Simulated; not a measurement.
# States layer by layer in Ca/Pd(111)

The density of states of Ca/Pd(111), projected onto the atoms of each layer (PBE, 6 × 6 k-points in the plane). Symbols along the top name the layers, the dashed line is the Fermi level. The brightest or darkest 1 % of values share one colour.

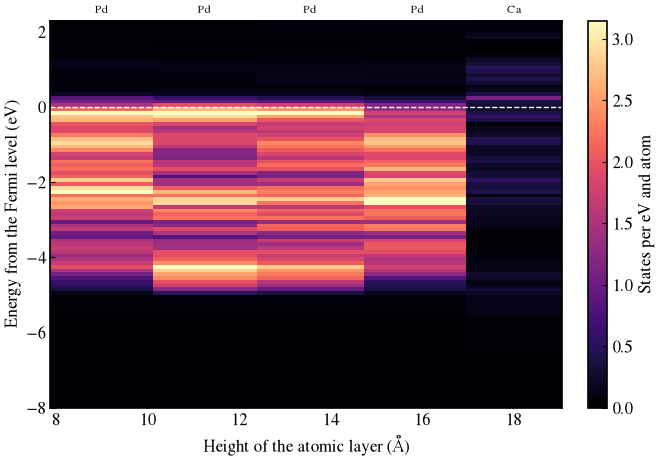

Within 1 eV of the Fermi level the Pd layer at 9.0 Å has the most states, 1.43 per eV and atom, and the Ca layer at 18.0 Å (one atom a cell, where full layers have four) the fewest, 0.36. There is one Ca atom to 26.2 Å² of surface. Ca sits on the upper face alone, in fcc hollows; whether it would rather sit elsewhere isn't told here. The lower face is bare. Only some of the empty bands were computed, so the map stops below the last of them and may lack states near its top.

Cost of the run (relaxation of atoms and DOS, PBE, CaPd16, 17 atoms, k-mesh 6×6×1, cutoff 420 eV): 3.8 min of wall time on 4 threads of Arm Neoverse V1, shared host.
